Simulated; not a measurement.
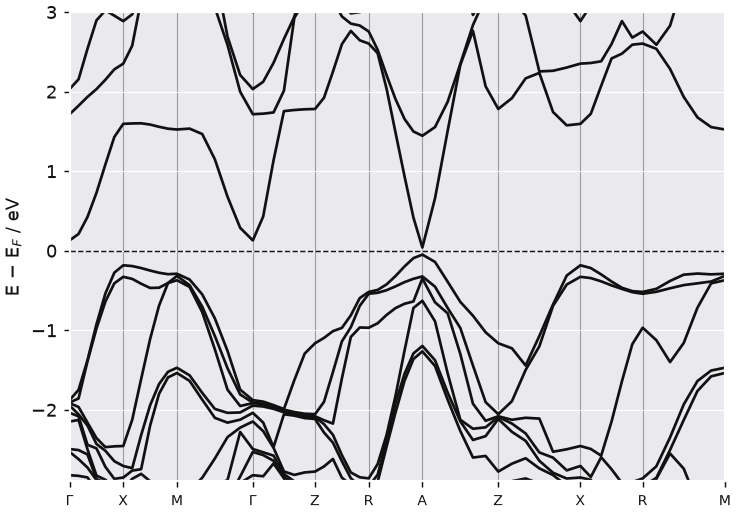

Band structure. Energies are counted from the Fermi level. The path runs straight from each named point to the next. The path has few k points, so lines between them are rough.

Q: What lattice type does the k path imply?

A: A primitive tetragonal lattice: the path Γ–X–M–Γ–Z–R–A–Z–X–R–M runs through the special points of its Brillouin zone.

The material is CaCrO2, space group P4/mmm (No. 123), 4 atoms in the cell.

Level of theory: DFT with PBEsol, PAW plane waves, spin-orbit coupling, Ueff = 3.55 eV on Cr d, 5×5×5 k mesh, 420 eV cutoff, cold smearing of 0.049 eV.

Q: Read off the fundamental gap and say whether it is direct.

A: The material is gapped. The gap along this path is 0.09 eV and direct: both edges lie at A. It is not wide against the smearing used.

Q: How much do the top valence band and the lowest conduction band disperse along the path?

A: The top valence band spans 1.9 eV and the lowest conduction band 2.7 eV.

Q: What are the direct gaps at Z, X and R?

A: The direct gaps are 2.95 eV at Z, 1.78 eV at X and 3.12 eV at R.

The run is magnetic, with a net spin moment of 4.0 μB a cell, so time reversal doesn't pair the spinor levels. The structure was built from a prototype or by substitution, so it need not be a known phase.

Run time: the run behind this (4 atoms in its input) needed 81 s on 2 threads (processor not recorded). The program was a development build.
